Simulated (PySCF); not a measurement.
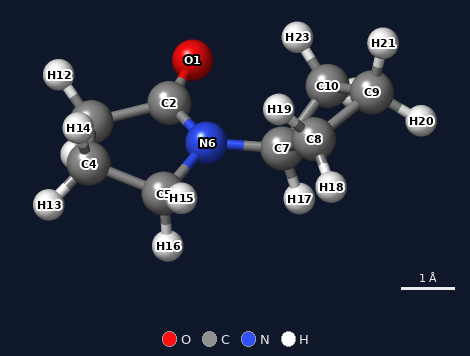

Figure 1. The input geometry (ball-and-stick view, seen at a tilt; atoms are numbered from 1 in the order of the input).

**Run report: C8H13NO, NMR shielding calculation**

System: C8H13NO, SMILES O=C1CCCN1C1CCC1.
Method: GIAO PBE0/pcSseg-1 NMR shielding, non-relativistic, IEF-PCM methanol (PySCF 2.14.0).

The geometry comes from this level: GFN2-xTB. Figures and captions count atoms from 1; the log counts them from 0 in places.

**The input**
```
{"job": {"xc": "PBE0", "basis": "pcSseg-1", "solvent": "methanol", "kind": "nmr", "pop": false}, "charge": 0, "multiplicity": 1}
O      0.710426    -1.230671     1.984606
C      1.137668    -0.644397     1.016053
C      2.594499    -0.253052     0.785505
C      2.541175     0.736664    -0.373787
C      1.253543     0.346186    -1.101802
N      0.429050    -0.223608    -0.056331
C     -0.953553    -0.499373    -0.345215
C     -1.825676     0.719548    -0.709297
C     -2.930617     0.163922     0.200720
C     -1.904704    -0.791640     0.825764
H      3.143145    -1.159499     0.521744
H      3.033125     0.154454     1.694014
H      3.412752     0.681245    -1.022968
H      2.457801     1.755064     0.007269
H      0.751461     1.199953    -1.562287
H      1.443992    -0.402885    -1.883562
H     -1.010702    -1.275638    -1.120947
H     -2.071063     0.845936    -1.761974
H     -1.403782     1.644562    -0.321516
H     -3.705624    -0.358287    -0.356470
H     -3.397989     0.876239     0.876241
H     -2.200949    -1.829848     0.946191
H     -1.508732    -0.427890     1.768129
```

The first line tells a small driver script what to run in PySCF; the rest is the geometry in Å.

Command:
```bash
OMP_NUM_THREADS=1 python <driver script> task.json out
```

**What the program printed**
```
coarse grid: 18896 points
cycle   1  E = -441.8785886404  dE =  1.669e+00  |g| = 8.413e-01  |ddm| = 4.346e+00
cycle   2  E = -441.5684452666  dE =  3.101e-01  |g| = 1.533e+00  |ddm| = 1.991e+00
cycle   3  E = -442.0113876902  dE = -4.429e-01  |g| = 1.885e-01  |ddm| = 1.448e+00
cycle   4  E = -442.0187665290  dE = -7.379e-03  |g| = 6.204e-02  |ddm| = 2.010e-01
cycle   5  E = -442.0195424550  dE = -7.759e-04  |g| = 1.684e-02  |ddm| = 5.220e-02
cycle   6  E = -442.0195988508  dE = -5.640e-05  |g| = 5.455e-03  |ddm| = 1.551e-02
cycle   7  E = -442.0196047871  dE = -5.936e-06  |g| = 9.587e-04  |ddm| = 4.365e-03
final grid: 181704 points
cycle   8  E = -442.0908838013  dE = -4.647e-05  |g| = 1.308e-02  |ddm| = 3.851e-02
cycle   9  E = -442.0908281066  dE =  5.569e-05  |g| = 2.148e-02  |ddm| = 2.704e-02
cycle  10  E = -442.0909200600  dE = -9.195e-05  |g| = 2.949e-03  |ddm| = 1.765e-02
cycle  11  E = -442.0909218004  dE = -1.740e-06  |g| = 2.541e-04  |ddm| = 2.168e-03
cycle  12  E = -442.0909218097  dE = -9.275e-09  |g| = 1.421e-04  |ddm| = 3.213e-04
cycle  13  E = -442.0909218138  dE = -4.091e-09  |g| = 3.663e-05  |ddm| = 1.470e-04
cycle  14  E = -442.0909218140  dE = -2.500e-10  |g| = 9.702e-06  |ddm| = 3.291e-05
```

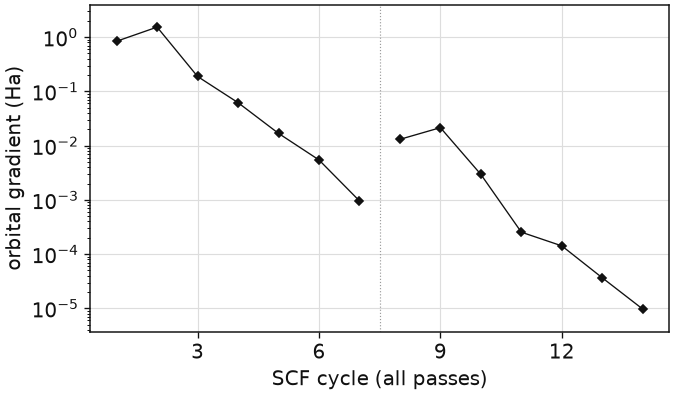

Figure 2. Convergence of the self-consistent field: orbital gradient against the SCF cycle. The dotted line marks the change from a coarse to the final integration grid. The first 7 cycles use a coarse grid, the final grid takes over at cycle 8, and the field converges after 14 cycles in all.

```
converged SCF energy = -442.0909218140

GIAO shielding tensors (ppm)
atom      isotropic    diamagn.    paramagn.     s11        s22        s33       span
  0 O      -14.493     404.870    -419.363   -284.669   -121.426    362.615    647.284
  1 C        7.715     246.045    -238.330    -66.210     23.485     65.869    132.079
  2 C      150.697     256.208    -105.511    126.198    151.160    174.734     48.535
  3 C      165.125     249.979     -84.854    151.023    168.589    175.764     24.741
  4 C      138.183     244.676    -106.493    109.754    135.749    169.046     59.292
  5 N      113.924     335.863    -221.940     -7.648    154.524    194.895    202.543
  6 C      135.471     243.789    -108.319    117.539    128.652    160.221     42.682
  7 C      156.727     249.643     -92.915    143.622    147.564    178.995     35.374
  8 C      171.381     254.588     -83.207    161.337    169.355    183.451     22.114
  9 C      161.849     249.262     -87.414    145.679    159.917    179.951     34.272
 10 H       29.337      29.628      -0.291     25.623     27.577     34.810      9.187
 11 H       29.520      29.723      -0.203     25.688     27.654     35.218      9.530
 12 H       29.735      28.451       1.284     25.611     26.726     36.866     11.255
 13 H       29.713      30.649      -0.937     25.182     27.673     36.283     11.100
 14 H       28.429      31.345      -2.915     23.586     29.300     32.402      8.816
 15 H       28.496      30.601      -2.105     23.828     27.190     34.470     10.642
 16 H       27.786      31.971      -4.186     23.454     28.182     31.721      8.267
 17 H       29.371      30.872      -1.501     25.162     27.655     35.296     10.133
 18 H       29.730      32.316      -2.586     26.259     29.792     33.139      6.880
 19 H       29.807      30.022      -0.214     26.592     26.918     35.911      9.319
 20 H       29.851      29.667       0.185     25.985     26.731     36.839     10.854
 21 H       29.382      30.860      -1.478     25.307     27.369     35.469     10.163
 22 H       28.208      32.878      -4.670     22.876     29.206     32.541      9.665
```

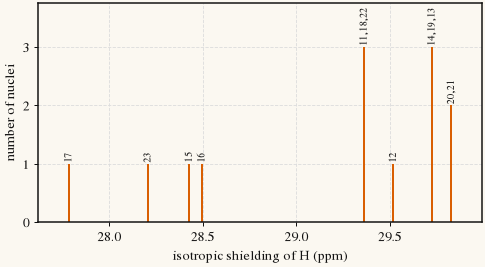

Figure 3. Isotropic shieldings of the hydrogen nuclei in this fixed geometry, labelled by atom number; shielding grows to the right, so chemical shift grows to the left. The least shielded is H17 (27.8 ppm), the most shielded H21 (29.9 ppm).

**Results in brief**

- outcome: converged
- total energy: −442.090922 hartree
- HOMO: −6.81 eV
- LUMO: 0.88 eV
- dipole moment: 5.21 D
- isotropic shielding, O: −14.5 ppm
- isotropic shielding, C: 7.7 to 171.4 ppm
- isotropic shielding, N: 113.9 ppm
- isotropic shielding, H: 27.8 to 29.9 ppm
- hardware: 1 CPU thread, shared host
- wall time: 42 s
- peak memory: 1.3 GiB

Hardware: one thread of Arm Neoverse V2. The machine was shared with other jobs.
